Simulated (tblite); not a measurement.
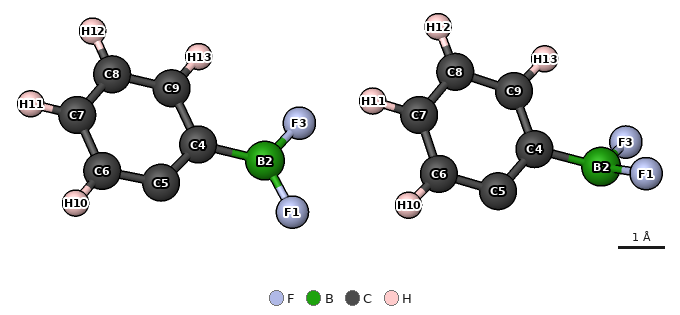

Two geometries of C₆H₄BF₂ (multiplicity 2), drawn at one scale. One is the start of a relaxation, the other its converged end. The picture is a ball-and-stick view, seen at a tilt.

The calculation used tblite, GFN2-xTB geometry optimisation, gas phase. 

Which of the two is the end point?

Answer. The left one is the relaxed one. The atom that moves furthest after the best rigid fit is F1 (1.10 Å). Largest moves by element: F 1.10 Å, H 0.26 Å, C 0.23 Å, B 0.19 Å. Near-neighbour distances that change, for instance: F1–B2 1.477 → 1.318 Å, B2–F3 1.446 → 1.322 Å, C4–C9 1.369 → 1.412 Å, C5–C6 1.396 → 1.362 Å. Among the angles between lasting bonds that change: F1–B2–C4 115.3° → 123.8°, C4–C5–C6 118.7° → 126.1°, C5–C4–C9 120.9° → 115.4°. Over 74 geometry steps the energy falls by 109.2 kJ/mol. Cost: 0.73 s on 1 thread of Intel(R) Xeon(R) Platinum 8259CL CPU @ 2.50GHz, on a shared host.
